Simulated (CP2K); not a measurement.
# GFN1-xTB run of CH5ClFNOSi (SMILES N[SiH](Cl)C(O)F)

What is the energy change on altering one bond length of CH5ClFNOSi at GFN1-xTB? 

Program for the calculation: CP2K 2026.2.

3 further runs of the same task are left out: 3 that didn't finish.

### Step 1. Starting point

The species is CH5ClFNOSi (11 atoms), meant as a singlet with charge 0. As SMILES, `N[SiH](Cl)C(O)F`. Geometry: a rough force-field guess. This is one conformer, not always the lowest.

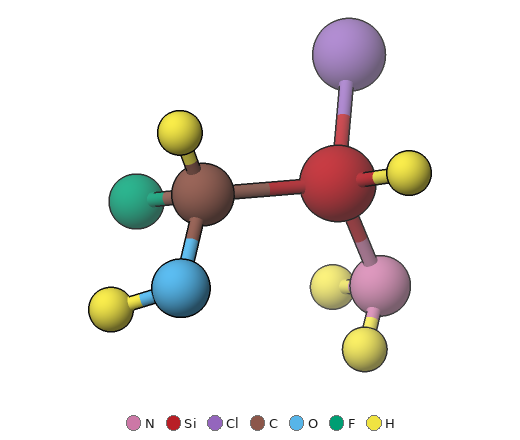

Viewed from a chosen angle; nitrogen pink, silicon red, chlorine purple, carbon brown, oxygen blue, fluorine teal, hydrogen yellow.

### Step 2. Energy and forces at GFN1-xTB

job.inp

```
&FORCE_EVAL
  METHOD QUICKSTEP
  &DFT
    ! Quickstep
    &QS
      METHOD XTB
      EPS_DEFAULT 1.0E-10
      &XTB
        GFN_TYPE 1
        CHECK_ATOMIC_CHARGES F
      &END XTB
    &END QS
    ! no periodic images
    &POISSON
      PERIODIC NONE
      POISSON_SOLVER ANALYTIC
    &END POISSON
    &SCF
      SCF_GUESS ATOMIC
      EPS_SCF 1.0E-06
      MAX_SCF 50
      &OT
        MINIMIZER CG
        PRECONDITIONER FULL_ALL
      &END OT
      &OUTER_SCF
        EPS_SCF 1.0E-06
        MAX_SCF 10
      &END OUTER_SCF
    &END SCF
    ! extra output
    &PRINT
      &MOMENTS
        PERIODIC F
        REFERENCE COM
        MAX_MOMENT 1
      &END MOMENTS
      &MO_CUBES
        NLUMO 1
        NHOMO -1
        WRITE_CUBE F
      &END MO_CUBES
      &HIRSHFELD OFF
      &END HIRSHFELD
    &END PRINT
  &END DFT
  ! structure
  &SUBSYS
    ! vacuum box
    &CELL
      ABC 11.4 11.3 13
      PERIODIC NONE
    &END CELL
    &COORD
      N     -1.120000    -1.174400    -0.983600
      Si     0.286700    -0.236000    -0.948800
      Cl     0.202100     1.144700    -2.478500
      C      0.657900     0.640100     0.700300
      O      0.550600    -0.177900     1.866100
      F     -0.406400     1.561300     0.900900
      H     -1.168300    -1.734600    -0.175300
      H     -1.905500    -0.462900    -0.893000
      H      1.383100    -1.171800    -1.218200
      H      1.536800     1.171200     0.712000
      H      0.048500     0.383500     2.538800
    &END COORD
    &TOPOLOGY
      &CENTER_COORDINATES
      &END CENTER_COORDINATES
    &END TOPOLOGY
  &END SUBSYS
  &PRINT
    &FORCES ON
    &END FORCES
  &END PRINT
&END FORCE_EVAL

&GLOBAL
  PROJECT job
  RUN_TYPE ENERGY_FORCE
  PRINT_LEVEL MEDIUM
&END GLOBAL
```

The run is started by

```
OMP_NUM_THREADS=1 cp2k.psmp -i job.inp -o job.out
```

The log of the run:

```text
CP2K| version string:                                       CP2K version 2026.2
[...]
 GLOBAL| Method name                                                        CP2K
[...]
 GLOBAL| Run type                                                   ENERGY_FORCE
[...]
                             - Atoms:                                         11
[...]
                             - Spherical basis functions:                     44
[...]
 Number of electrons:                                                         38
[...]
     1 OT CG       0.15E+00    0.0     0.07453717       -23.8734342748 -2.39E+01
[...]
    12 OT CG       0.12E+00    0.0     0.00000053       -24.0513804161 -8.64E-11
  *** SCF run converged in    12 steps ***
[...]
 TB_DIPOLE| Moment [Debye]         -0.16682113      -0.40433414       0.18725427
 TB_DIPOLE| Derivative [a.u.]       0.00000000       0.00000000       0.00000000
[...]
 ENERGY| Total FORCE_EVAL ( QS ) energy [hartree]            -24.051380416100972
 FORCES| Atomic forces [hartree/bohr]
 FORCES|   Atom     x               y               z               |f|
 FORCES|      1 -3.28344235E-02  4.07684738E-02 -9.10556262E-04   5.23545312E-02
 FORCES|      2  2.58615600E-02  7.21415041E-03 -3.29717295E-02   4.25205738E-02
 FORCES|      3  1.15561669E-03 -1.26086964E-02  1.67972071E-02   2.10347532E-02
 FORCES|      4 -5.77381254E-02 -2.32093809E-02  2.24232808E-02   6.61450679E-02
 FORCES|      5 -1.04949035E-02  1.52279452E-02  8.63186281E-03   2.04093696E-02
 FORCES|      6  9.60351419E-03  2.63184482E-03 -1.07554487E-02   1.46572088E-02
 FORCES|      7 -9.50018572E-03 -2.29380860E-02  1.61973560E-02   2.96439481E-02
 FORCES|      8  1.19584039E-02 -2.82693715E-02 -6.86874676E-03   3.14537832E-02
 FORCES|      9 -1.66042588E-03  4.03839460E-03  1.85045705E-04   4.37034174E-03
 FORCES|     10  4.54297121E-02  3.61344435E-02  8.39658099E-03   5.86520189E-02
 FORCES|     11  1.82192570E-02 -1.89897174E-02 -2.11248521E-02   3.37462601E-02
 FORCES| Sum     1.38777878E-17 -5.20417043E-17  7.80625564E-16
 FORCES| Total atomic force                                       7.82481440E-16
[...]
```

Run time: 1.1 s. Hardware: 1 thread of Intel Xeon 6975P-C (Granite Rapids), shared host; peak memory 0.2 GiB.

### Step 3. The distorted shape

qs.inp

```
&GLOBAL
  PROJECT_NAME qs
  RUN_TYPE ENERGY_FORCE
  PRINT_LEVEL MEDIUM
&END

&FORCE_EVAL
  METHOD QUICKSTEP
  &DFT
    # Quickstep
    &QS
      METHOD XTB
      EPS_DEFAULT 1.0E-10
      &XTB
        GFN_TYPE 1
        CHECK_ATOMIC_CHARGES F
      &END
    &END
    # cluster boundary conditions
    &POISSON
      PERIODIC NONE
      POISSON_SOLVER ANALYTIC
    &END
    # SCF settings
    &SCF
      SCF_GUESS ATOMIC
      EPS_SCF 1.0E-06
      MAX_SCF 50
      &OT
        MINIMIZER CG
        PRECONDITIONER FULL_ALL
      &END
      &OUTER_SCF
        EPS_SCF 1.0E-06
        MAX_SCF 10
      &END
    &END
    &PRINT
      &MOMENTS
        PERIODIC F
        REFERENCE COM
        MAX_MOMENT 1
      &END
      &MO_CUBES
        NLUMO 1
        NHOMO -1
        WRITE_CUBE F
      &END
      &HIRSHFELD OFF
      &END
    &END
  &END
  # atoms, cell and kinds
  &SUBSYS
    # box in angstrom
    &CELL
      ABC 11.4 11.2 13
      PERIODIC NONE
    &END
    &COORD
      N     -1.226461    -1.082253    -0.963534
      Si     0.180239    -0.143853    -0.928734
      Cl     0.095639     1.236847    -2.458434
      C      0.551439     0.732247     0.720366
      O      0.444139    -0.085753     1.886166
      F     -0.406400     1.561300     0.900900
      H     -1.274761    -1.642453    -0.155234
      H     -2.011961    -0.370753    -0.872934
      H      1.276639    -1.079653    -1.198134
      H      1.430339     1.263347     0.732066
      H     -0.057961     0.475647     2.558866
    &END
    &TOPOLOGY
      &CENTER_COORDINATES
      &END
    &END
  &END
  &PRINT
    &FORCES ON
    &END
  &END
&END
```

The run is started by

```
OMP_NUM_THREADS=1 cp2k.psmp -i qs.inp -o qs.out
```

The log of the run:

```text
CP2K| version string:                                       CP2K version 2026.2
[...]
 GLOBAL| Method name                                                        CP2K
[...]
 GLOBAL| Run type                                                   ENERGY_FORCE
[...]
                             - Atoms:                                         11
[...]
                             - Spherical basis functions:                     44
[...]
 Number of electrons:                                                         38
[...]
     1 OT CG       0.15E+00    0.0     0.06898819       -23.8770742510 -2.39E+01
[...]
    11 OT CG       0.13E+00    0.0     0.00000069       -24.0401873628 -2.04E-10
  *** SCF run converged in    11 steps ***
[...]
 TB_DIPOLE| Moment [Debye]         -0.47962420      -0.03963128       0.24553974
 TB_DIPOLE| Derivative [a.u.]       0.00000000       0.00000000       0.00000000
[...]
 ENERGY| Total FORCE_EVAL ( QS ) energy [hartree]            -24.040187362815800
 FORCES| Atomic forces [hartree/bohr]
 FORCES|   Atom     x               y               z               |f|
 FORCES|      1 -3.35365881E-02  4.08338763E-02 -1.20597025E-03   5.28541631E-02
 FORCES|      2  2.95588324E-02  3.10003232E-03 -3.35129625E-02   4.47934530E-02
 FORCES|      3  9.13371017E-04 -1.21929574E-02  1.64443087E-02   2.04918947E-02
 FORCES|      4  6.61025824E-03 -7.48743153E-02  4.44544858E-03   7.52968832E-02
 FORCES|      5 -3.65342862E-03 -1.51884468E-04  2.07338566E-02   2.10538220E-02
 FORCES|      6 -7.39325023E-02  7.83271824E-02 -1.42420146E-03   1.07718108E-01
 FORCES|      7 -9.36798757E-03 -2.28874076E-02  1.61953544E-02   2.95614973E-02
 FORCES|      8  1.19623959E-02 -2.84123350E-02 -6.90404691E-03   3.15915425E-02
 FORCES|      9 -1.73055656E-03  3.03418970E-03 -1.43549681E-03   3.77647776E-03
 FORCES|     10  5.49704063E-02  3.24199751E-02  8.30352130E-03   6.43564202E-02
 FORCES|     11  1.82057993E-02 -1.91963561E-02 -2.16398117E-02   3.41794187E-02
 FORCES| Sum    -1.97758476E-16 -4.16333634E-16  2.60208521E-16
 FORCES| Total atomic force                                       5.29292532E-16
[...]
```

Wall time 1.1 s (1 thread of Intel Xeon 6975P-C (Granite Rapids), shared host); peak memory 0.2 GiB.

### Step 4. What came out

At GFN1-xTB:

```
                                                         quantity          value
                                        first shape: total energy   -24.05138 Eh
           first shape: dipole moment (from atomic charges alone)         0.48 D
                                         first shape: HOMO energy      -11.37 eV
                                   first shape: dispersion energy  -10.94 kJ/mol
                            first shape: largest force on an atom     3.401 eV/Å
                                    distorted shape: total energy   -24.04019 Eh
       distorted shape: dipole moment (from atomic charges alone)         0.54 D
                                     distorted shape: HOMO energy      -11.11 eV
                               distorted shape: dispersion energy  -10.96 kJ/mol
                        distorted shape: largest force on an atom     5.539 eV/Å
energy change with the C4–F6 bond shortened from 1.422 to 1.280 Å       0.305 eV
```

In words: With the C4–F6 bond shortened from 1.422 to 1.280 Å the energy rises by 0.30 eV (7.0 kcal/mol). The first shape isn't relaxed at this level, so the change isn't measured from a minimum. The largest force (first shape) is 3.40 eV/Å: the shape isn't a stationary point for this species at this level. The dipole (first shape) comes from point charges on the atoms alone, without atomic dipoles, so it is partial. The dipole (distorted shape) comes from point charges on the atoms alone, without atomic dipoles, so it is partial.
